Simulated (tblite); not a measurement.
C$_{4}$H$_{11}$BOSi: geometry relaxation (part 1 of 2)

The run: geometry relaxation of C$_{4}$H$_{11}$BOSi. Method and program: GFN2-xTB geometry optimisation, gas phase (tblite 0.8.0).

It belongs to a series of runs on one base structure; here: H on B replaced by propynyl.

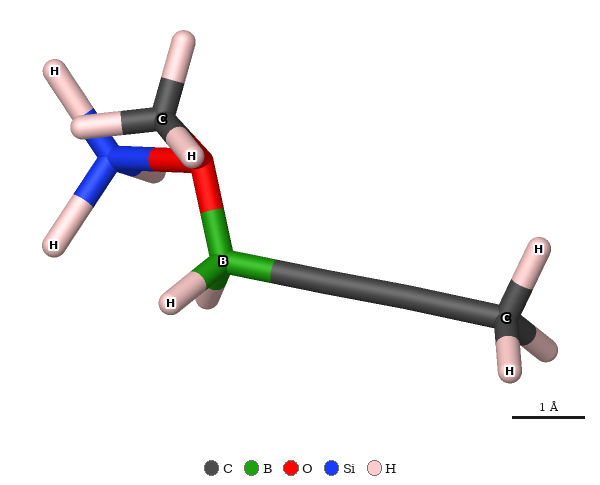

**Figure 1.** The structure as given in the input (stick view, seen at a tilt).

### The input
```
{"job": {"kind": "relax", "xc": "GFN2-xTB", "basis": "xTB"}, "charge": 0, "multiplicity": 1}
C      3.851200    -0.292600    -0.347700
C      2.389500    -0.275500    -0.114500
C      1.215200    -0.289800     0.094800
B     -0.314000    -0.309800     0.344400
O     -1.097400     0.105700    -0.782400
C     -1.413400     1.471700    -0.807000
Si    -2.612600    -0.712200    -0.576000
H      4.215300    -1.351200    -0.396500
H      4.422500     0.192000     0.467000
H      4.006600     0.153900    -1.340900
H     -0.688400    -1.436500     0.627400
H     -0.516600     0.312600     1.340200
H     -2.381400     1.583700    -0.247800
H     -1.516300     1.762700    -1.873900
H     -0.575600     2.003200    -0.322200
H     -2.468700    -2.124100    -0.967400
H     -3.700500    -0.054300    -1.276700
H     -2.824200    -0.733200     0.902700
```

The first line tells a small driver script what to run in tblite; the rest is the geometry in Å.

Launched with:
```bash
OMP_NUM_THREADS=1 python <driver script> task.json out
```

### Log
```
step      E/eV     max force
  0    -575.18650    3.576
  1    -575.51029    3.964
  2    -575.71050    4.847
  3    -575.86877    0.868
  4    -575.93785    0.889
  5    -576.03048    1.317
  6    -576.06913    0.785
  7    -576.10807    0.371
  8    -576.13541    0.663
  9    -576.16766    0.710
 10    -576.19174    0.481
 11    -576.21298    0.362
 12    -576.23233    0.440
 13    -576.25220    0.451
 14    -576.27715    0.582
 15    -576.30085    0.421
 16    -576.31311    0.225
 17    -576.32007    0.178
 18    -576.32507    0.210
 19    -576.32998    0.251
 20    -576.33563    0.228
 21    -576.34059    0.176
 22    -576.34421    0.146
 23    -576.34748    0.150
 24    -576.35159    0.185
 25    -576.35666    0.206
 26    -576.36208    0.191
 27    -576.36673    0.167
 28    -576.37047    0.162
 29    -576.37414    0.215
 30    -576.37838    0.191
 31    -576.38295    0.192
 32    -576.38712    0.192
 33    -576.39047    0.138
 34    -576.39335    0.122
 35    -576.39652    0.188
 36    -576.40056    0.279
 37    -576.40600    0.310
 38    -576.41311    0.256
 39    -576.42190    0.191
 40    -576.42747    0.229
 41    -576.43546    0.250
 42    -576.44423    0.256
 43    -576.45285    0.197
 44    -576.45957    0.163
 45    -576.46472    0.180
 46    -576.46824    0.155
 47    -576.47070    0.460
 48    -576.47422    0.232
 49    -576.47767    0.087
 50    -576.48003    0.089
 51    -576.48138    0.085
 52    -576.48260    0.070
 53    -576.48390    0.109
 54    -576.48553    0.136
 55    -576.48686    0.093
 56    -576.48761    0.050
 57    -576.48802    0.052
 58    -576.48833    0.056
 59    -576.48863    0.056
 60    -576.48885    0.031
 61    -576.48901    0.031
 62    -576.48920    0.033
 63    -576.48953    0.059
 64    -576.49004    0.075
 65    -576.49066    0.079
 66    -576.49121    0.048
 67    -576.49165    0.050
 68    -576.49204    0.057
 69    -576.49255    0.058
 70    -576.49293    0.045
 71    -576.49317    0.032
 72    -576.49336    0.038
 73    -576.49362    0.048
 74    -576.49398    0.043
 75    -576.49436    0.047
 76    -576.49466    0.045
 77    -576.49486    0.035
 78    -576.49504    0.033
 79    -576.49525    0.040
 80    -576.49555    0.054
 81    -576.49592    0.039
 82    -576.49631    0.041
 83    -576.49667    0.031
 84    -576.49687    0.032
 85    -576.49704    0.038
 86    -576.49727    0.042
 87    -576.49770    0.040
 88    -576.49805    0.054
 89    -576.49840    0.067
 90    -576.49874    0.060
 91    -576.49906    0.039
 92    -576.49930    0.040
 93    -576.49950    0.040
 94    -576.49968    0.033
 95    -576.49991    0.027
 96    -576.50001    0.031
 97    -576.50014    0.024
 98    -576.50021    0.020
 99    -576.50029    0.021
100    -576.50035    0.017
101    -576.50039    0.011
102    -576.50041    0.011
103    -576.50043    0.014
104    -576.50046    0.015
105    -576.50048    0.014
106    -576.50050    0.012
107    -576.50051    0.009
```

### Trajectory as extended XYZ (Å, eV, eV/Å), 12 of the 108 frames kept, from step=0 to step=107
```
18
Properties=species:S:1:pos:R:3:forces:R:3 step=0 energy=-575.18650
C     3.8512   -0.2926   -0.3477   -0.4430  -0.7610  -0.0060
C     2.3895   -0.2755   -0.1145    2.0780  -0.0600  -0.0640
C     1.2152   -0.2898    0.0948   -0.9610   0.0080  -0.2870
B    -0.3140   -0.3098    0.3444    2.1360  -1.3040   2.5540
O    -1.0974    0.1057   -0.7824   -2.8790  -0.0590  -1.4260
C    -1.4134    1.4717   -0.8070    0.0130   0.6120  -0.2360
Si   -2.6126   -0.7122   -0.5760    0.2430  -1.7110   0.9170
H     4.2153   -1.3512   -0.3965   -0.3600   0.7000   0.0180
H     4.4225    0.1920    0.4670   -0.4260   0.0420  -0.6030
H     4.0066    0.1539   -1.3409    0.3200   0.0860   0.4800
H    -0.6884   -1.4365    0.6274    0.3200  -0.2930  -0.2100
H    -0.5166    0.3126    1.3402   -0.3250   0.5230   0.1860
H    -2.3814    1.5837   -0.2478    1.0220   0.8480  -0.4410
H    -1.5163    1.7627   -1.8739   -0.0680   0.2100   0.6210
H    -0.5756    2.0032   -0.3222   -0.5720   0.0490  -0.2830
H    -2.4687   -2.1241   -0.9674    0.1490   0.5140  -0.2790
H    -3.7005   -0.0543   -1.2767    0.1050   0.2470  -0.2640
H    -2.8242   -0.7332    0.9027   -0.3530   0.3480  -0.6770
18
Properties=species:S:1:pos:R:3:forces:R:3 step=10 energy=-576.19174
C     3.8636   -0.3123   -0.3724   -0.0660   0.0780  -0.0300
C     2.4275   -0.2973   -0.1281    0.3500   0.0520  -0.0860
C     1.2415   -0.2962    0.0722   -0.2100   0.0980  -0.1060
B    -0.2231   -0.4056    0.5196    0.2150  -0.0320   0.0960
O    -1.3198    0.1068   -0.7025   -0.1140  -0.0800   0.0080
C    -1.4483    1.5134   -0.8297    0.1730  -0.1550   0.0410
Si   -2.6869   -0.8431   -0.5214   -0.3150   0.3370  -0.1370
H     4.2172   -1.3449   -0.4114    0.0240   0.0610   0.0180
H     4.3974    0.2209    0.4217   -0.1120  -0.0990  -0.0730
H     4.0957    0.1735   -1.3250   -0.0550  -0.0510   0.0720
H    -0.5204   -1.5563    0.7005   -0.1170   0.1800  -0.0180
H    -0.5154    0.3385    1.3983    0.0300  -0.0690   0.1660
H    -2.3256    1.8802   -0.2950    0.0620   0.0300   0.0680
H    -1.5320    1.8214   -1.8736    0.0110  -0.2400  -0.0770
H    -0.5512    1.9466   -0.4052    0.1240   0.1950   0.0450
H    -2.4018   -2.1476   -1.1000    0.0630   0.1490   0.0500
H    -3.6834   -0.0799   -1.3183    0.1230  -0.2370   0.0840
H    -3.0436   -0.7117    0.8938   -0.1850  -0.2160  -0.1220
18
Properties=species:S:1:pos:R:3:forces:R:3 step=19 energy=-576.32998
C     3.8669   -0.3015   -0.4016   -0.0770   0.0110  -0.0100
C     2.4276   -0.2771   -0.1833   -0.1370   0.0210   0.0390
C     1.2394   -0.2441    0.0287    0.0480  -0.0390   0.0390
B    -0.1893   -0.4003    0.5903    0.0370   0.0170   0.0650
O    -1.3881    0.1288   -0.5352   -0.0810  -0.0600   0.0060
C    -1.4035    1.5116   -0.8149    0.0440  -0.0470   0.0360
Si   -2.7672   -0.8037   -0.5277   -0.1170  -0.0480  -0.0890
H     4.2328   -1.3317   -0.4239   -0.0770   0.0670  -0.0170
H     4.3708    0.2243    0.4135   -0.0240  -0.0010  -0.0690
H     4.1232    0.1811   -1.3468   -0.0150  -0.0040   0.0330
H    -0.4876   -1.5469    0.7492   -0.0420   0.0810  -0.0430
H    -0.4344    0.2920    1.5296    0.0820   0.0060  -0.0130
H    -2.2262    2.0081   -0.2997   -0.0330   0.0270   0.0200
H    -1.5068    1.6745   -1.8894    0.0010  -0.0310  -0.0120
H    -0.4687    1.9435   -0.4714    0.1370  -0.0050  -0.0150
H    -2.3291   -2.0558   -1.1217    0.0040   0.0010   0.0270
H    -3.7534   -0.1342   -1.4034    0.2240   0.0120   0.1130
H    -3.3152   -0.8622    0.8312    0.0250  -0.0060  -0.1120
18
Properties=species:S:1:pos:R:3:forces:R:3 step=29 energy=-576.37414
C     3.8141   -0.2666   -0.4313   -0.0480  -0.0260  -0.0040
C     2.3843   -0.2290   -0.1907   -0.2040  -0.0510   0.0450
C     1.2020   -0.2488    0.0440   -0.0260   0.0020   0.0060
B    -0.2126   -0.3851    0.6443    0.0230  -0.0260   0.0920
O    -1.3995    0.1280   -0.4213   -0.0310   0.0020   0.0230
C    -1.3527    1.4860   -0.7984    0.0480  -0.0180   0.0040
Si   -2.7527   -0.8261   -0.5516   -0.0680  -0.0860  -0.0100
H     4.1485   -1.3047   -0.4524    0.0410  -0.0040  -0.0420
H     4.3313    0.2469    0.3795    0.0550   0.0540  -0.0390
H     4.0623    0.2060   -1.3807    0.0330   0.0360  -0.0150
H    -0.5469   -1.5224    0.7952    0.0460   0.0030   0.0780
H    -0.3547    0.3024    1.6113   -0.1020  -0.0210  -0.0540
H    -2.1234    2.0740   -0.2913    0.0680  -0.0690   0.0240
H    -1.4952    1.5744   -1.8772    0.0270   0.0320  -0.0020
H    -0.3702    1.8603   -0.5226    0.0510   0.0850  -0.0500
H    -2.2951   -2.0832   -1.1341   -0.0350   0.1270   0.0070
H    -3.6270   -0.0522   -1.4438    0.0610  -0.0470  -0.0290
H    -3.4213   -0.9535    0.7448    0.0610   0.0060  -0.0340
18
Properties=species:S:1:pos:R:3:forces:R:3 step=39 energy=-576.42190
C     3.7122   -0.2272   -0.4941    0.0050  -0.0100   0.0190
C     2.3021   -0.2414   -0.1591   -0.1890   0.0270   0.0010
C     1.1394   -0.2790    0.1546    0.0640   0.0350   0.1420
B    -0.2698   -0.3929    0.7747    0.0380  -0.0160   0.0590
O    -1.3618    0.1024   -0.3665   -0.0390   0.0000   0.0250
C    -1.2416    1.4459   -0.7778    0.0010  -0.0420  -0.0720
Si   -2.7180   -0.8193   -0.6036    0.0040  -0.1390  -0.0300
H     4.0799   -1.2512   -0.5408    0.0810  -0.0400  -0.0600
H     4.2573    0.3049    0.2827    0.1000   0.0470   0.0770
H     3.9017    0.2679   -1.4452   -0.0680  -0.0080  -0.0800
H    -0.5855   -1.5313    0.9769   -0.0450   0.1160   0.0060
H    -0.4628    0.3484    1.6975    0.0550  -0.0980  -0.0820
H    -1.9370    2.0841   -0.2212    0.1870  -0.0180  -0.0370
H    -1.4627    1.5100   -1.8433   -0.0550   0.1110  -0.0480
H    -0.2115    1.7654   -0.6173   -0.0590  -0.0260   0.0990
H    -2.2710   -2.0739   -1.1944    0.0350   0.0320  -0.0060
H    -3.4689   -0.0086   -1.5702   -0.0670  -0.0510   0.0690
H    -3.4109   -0.9979    0.6709   -0.0480   0.0820  -0.0830
18
Properties=species:S:1:pos:R:3:forces:R:3 step=49 energy=-576.47767
C     3.5480   -0.1577   -0.5915    0.0160   0.0160   0.0190
C     2.1904   -0.2474   -0.0821    0.0320   0.0060   0.0550
C     1.0981   -0.3139    0.4216   -0.0530  -0.0480  -0.0500
B    -0.3311   -0.3924    0.9985   -0.0090  -0.0130  -0.0130
O    -1.3374    0.0745   -0.2816   -0.0210   0.0200  -0.0060
C    -1.0612    1.3692   -0.7662    0.0080  -0.0050   0.0150
Si   -2.6484   -0.8435   -0.7115    0.0390   0.0350   0.0640
H     3.9812   -1.1507   -0.7124   -0.0290  -0.0450  -0.0040
H     4.1601    0.4015    0.1162    0.0570   0.0330   0.0050
H     3.5783    0.3526   -1.5556   -0.0730   0.0040   0.0050
H    -0.7122   -1.4984    1.2333    0.0200   0.0520  -0.0330
H    -0.5605    0.4051    1.8558   -0.0070  -0.0240  -0.0620
H    -1.5445    2.1190   -0.1347    0.0290  -0.0090   0.0030
H    -1.4204    1.4720   -1.7904    0.0090   0.0420   0.0060
H     0.0197    1.5174   -0.7376   -0.0230  -0.0290  -0.0010
H    -2.1571   -2.0817   -1.3003    0.0520   0.0020   0.0240
H    -3.3219   -0.0022   -1.7041   -0.0370  -0.0250  -0.0350
H    -3.4898   -1.0171    0.4662   -0.0130  -0.0130   0.0080
```

Timing: the GFN2-xTB geometry optimisation behind this (18 atoms in its input) needed 1.2 s of wall time on one thread of Arm Neoverse N1, with a peak memory of 0.18 GiB. The host was shared, so the time is rough.
